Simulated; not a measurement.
H2OSSi

```xyz
5

O     1.0161   -0.8869    0.2515
Si   -0.1533    0.1774   -0.2395
S     0.0897   -0.4434    1.7102
H    -1.2493   -0.3672   -1.0652
H     0.2969    1.5200   -0.6570
```

Geometry: PBE0-D4/def2-TZVP.

These are results of RKS PBE0-D4/def2-TZVPP, not measurements.

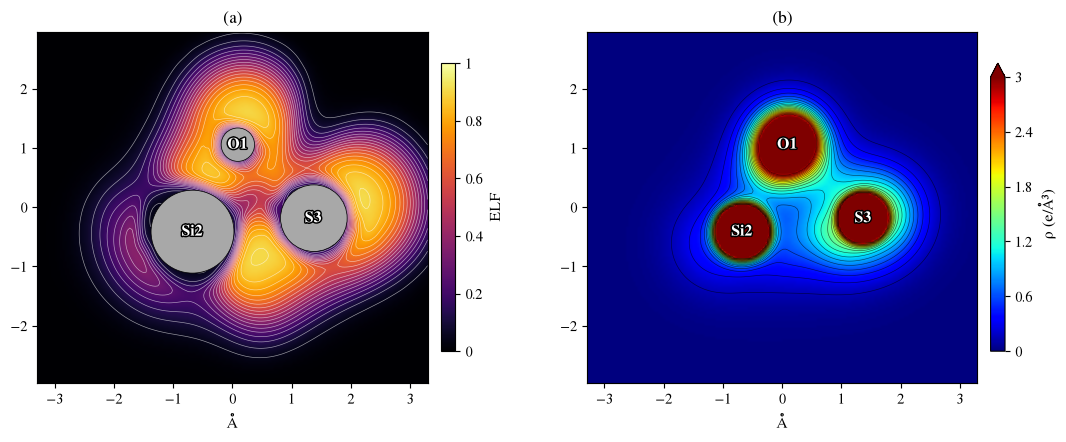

Figure 1. (a) electron localisation function; (b) total electron density on the plane of atoms Si2, O1 and S3. Grey discs cover the atomic cores in the ELF map.

> Read the bonding off the picture.

- The plane passes through O, Si and S nuclei.
- Si–O (1.66 Å): ρ is about 1.2 e/Å³ halfway; the ELF peaks at about 0.85 between the atoms; a polar covalent bond.
- S–O (1.78 Å): the density is about 1.1 e/Å³ at the midpoint; the ELF peaks at about 0.75 between the atoms.
- Si–S (2.06 Å): the density is about 0.82 e/Å³ at the midpoint; the ELF peaks at about 0.75 between the atoms.
- The ELF also peaks beside S3 and O1, away from the bonds: lone-pair regions.

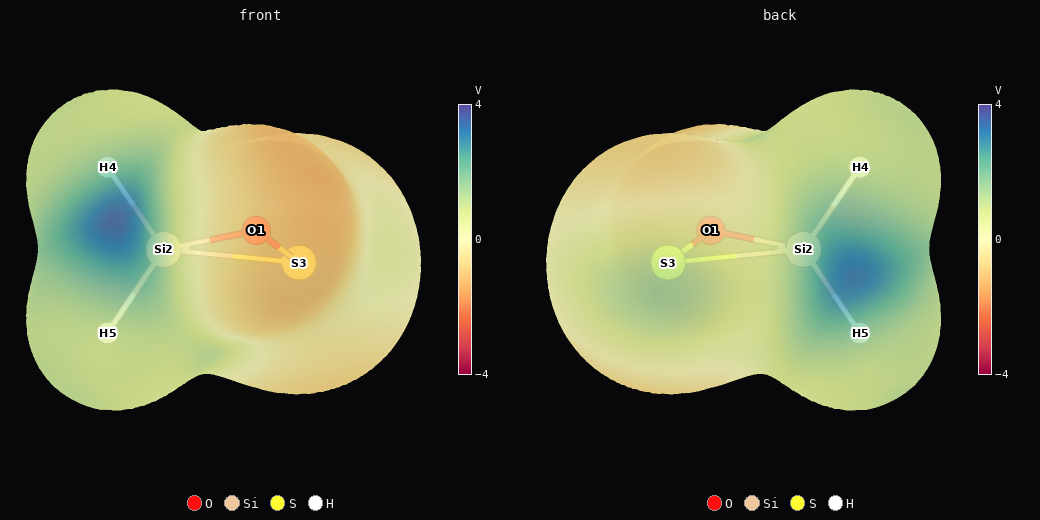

Figure 2. The molecular electrostatic potential painted on the density surface at 0.004 e/bohr³, seen from the front and from behind; the colour scale runs from red (negative) to blue (positive).

> Which sites attract a positive test charge, and which a negative one?

A positive charge is drawn to the negative regions and a negative charge to the positive ones. The most negative region (about −1.4 V) lies over O1, the most positive (about +3.4 V) over Si2. O1 is a likely acceptor of a hydrogen bond.

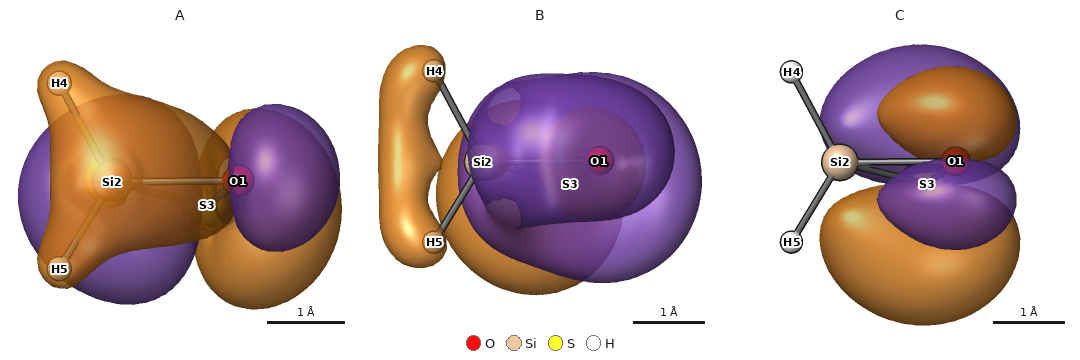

Figure 3. Three frontier orbitals at ±0.08 Å⁻³ᐟ² (orange and purple are the two phases), in no order.

> Order the three orbitals by energy and name them.

A is the HOMO−1 (−8.72 eV). Its weight (Hirshfeld) is mainly on S3 (about 55 %), Si2 (about 20 %) and O1 (about 20 %). C is the HOMO (−6.76 eV). Its weight (Hirshfeld) is mainly on S3 (about 70 %) and O1 (about 25 %). B is the LUMO (−1.64 eV). Its weight (Hirshfeld) is mainly on S3 (about 55 %), O1 (about 25 %) and Si2 (about 15 %).

> What is the HOMO–LUMO gap?

5.12 eV between the orbital energies.

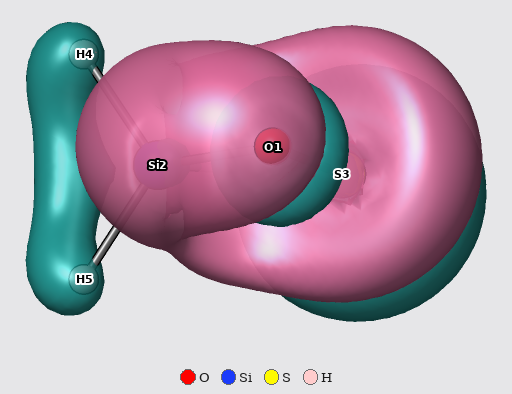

Figure 4. The LUMO at ±0.08 Å⁻³ᐟ² (teal and pink are the two phases), seen at a tilt.

> What is the character of this orbital?

By Hirshfeld shares it lies mainly on S3 (about 55 %), O1 (about 25 %) and Si2 (about 15 %). Its energy is −1.64 eV.

Cost: the PBE0-D4/def2-TZVPP run behind this (5 atoms in its input) took 1.5 s (wall time) on 2 threads of Arm Neoverse V2. Command: `dft run in.yaml --threads 2 --pin off --events-out ev --progress --plain --max-ram 4352MiB`. The host was shared, and the program was a development build.
